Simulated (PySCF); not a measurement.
# C4H9P (SMILES [H]/P=C(/C)CC): what the fields show

```yaml
atoms:
  - { symbol: C, position_ang: [-1.2380, -1.1112, -0.3467] }
  - { symbol: C, position_ang: [-0.8039, 0.1469, 0.4050] }
  - { symbol: C, position_ang: [0.5187, 0.6812, -0.0731] }
  - { symbol: C, position_ang: [0.4982, 2.0736, -0.6184] }
  - { symbol: P, position_ang: [1.9823, -0.1431, 0.0168] }
  - { symbol: H, position_ang: [-2.1992, -1.4587, 0.0250] }
  - { symbol: H, position_ang: [-0.5107, -1.9099, -0.2188] }
  - { symbol: H, position_ang: [-1.3319, -0.9025, -1.4104] }
  - { symbol: H, position_ang: [-1.5667, 0.9187, 0.2830] }
  - { symbol: H, position_ang: [-0.7371, -0.0916, 1.4715] }
  - { symbol: H, position_ang: [0.1621, 2.7702, 0.1519] }
  - { symbol: H, position_ang: [-0.2017, 2.1467, -1.4529] }
  - { symbol: H, position_ang: [1.4855, 2.3808, -0.9586] }
  - { symbol: H, position_ang: [1.4838, -1.2981, 0.6368] }
```

Geometry: GFN2-xTB, dihedral held.

The calculation used PBE0/pcSseg-1, SCF density, gas phase, non-relativistic in PySCF 2.14.0.

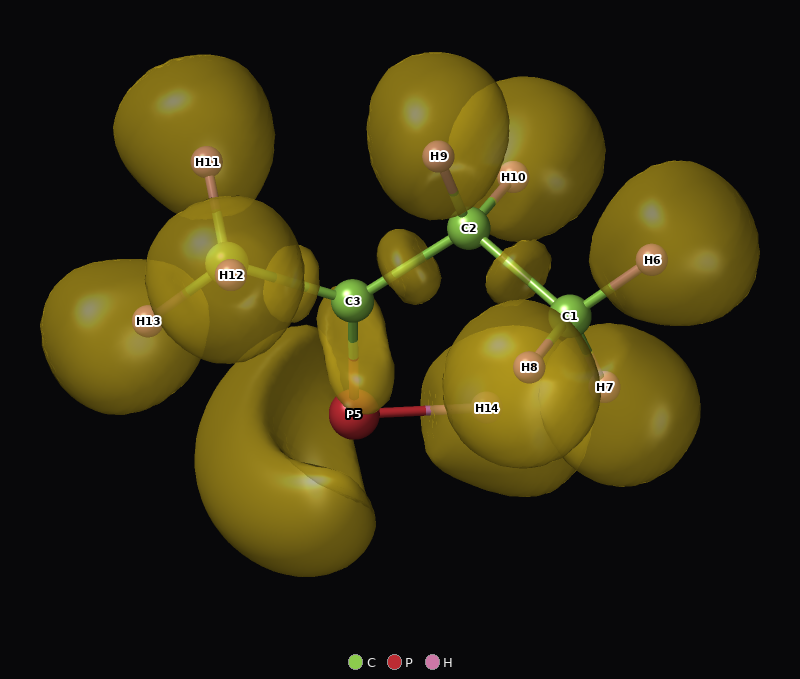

Figure 1. Isosurface of the electron localisation function at 0.85 (yellow), seen at an oblique angle. Core shells and regions of very low density are left out.

### Where are the electrons localised?

The ELF exceeds this value in three regions between bonded C–C atoms (shared pairs), one region between bonded C–P atoms (shared pairs), nine regions around hydrogen nuclei and one lobe on P, pointing away from the bonds (lone pairs). Along the contacts the grid gives the following. C–C (1.50 Å): the ELF peaks at about 0.95 between the atoms: a shared electron pair. C–P (1.68 Å): the ELF peaks at about 0.90 between the atoms; a covalent bond.

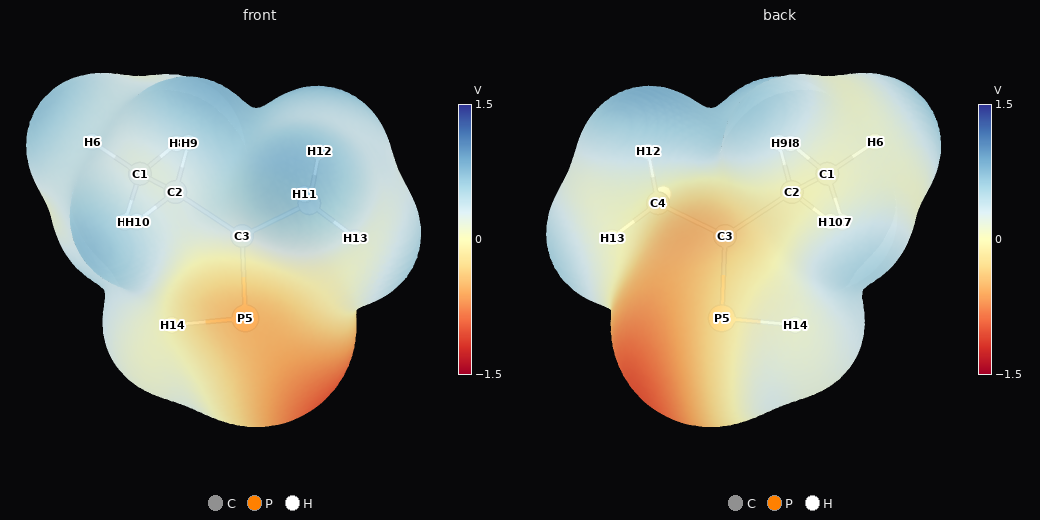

Figure 2. The electrostatic potential painted on the density surface at 0.002 e/bohr³, seen from the front and from behind; the colour scale runs from red (negative) to blue (positive).

### Where is the surface potential most negative and most positive?

The most negative region (about −1.0 V) lies over P5, the most positive (about +0.8 V) over H9, H11 and H12.

### What dipole moment does the calculation give?

Its dipole moment is 1.97 D.

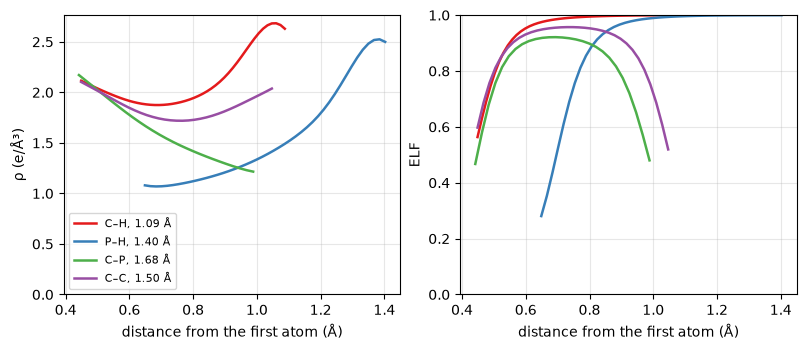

Figure 3. Total electron density and ELF along straight lines between neighbouring atoms. The curves leave out the atomic cores.

### Compare the contacts.

C–H (1.09 Å): ρ at the midpoint is about 2 e/Å³; the ELF climbs to about 1 towards the hydrogen, as it does in any bond to H; a covalent bond by its length.
P–H (1.40 Å): the density is about 1.1 e/Å³ at the midpoint; the ELF climbs to about 1 towards the hydrogen.
C–P (1.68 Å): the density is about 1.4 e/Å³ at the midpoint; the ELF peaks at about 0.90 between the atoms; localised, covalent bonding.
C–C (1.50 Å): ρ at the midpoint is about 1.7 e/Å³; the ELF peaks at about 0.95 between the atoms (localised, covalent bonding).

Timing: the PBE0/pcSseg-1 NMR shielding run behind this (14 atoms in its input) took 49 s of wall time on one thread (processor not recorded).
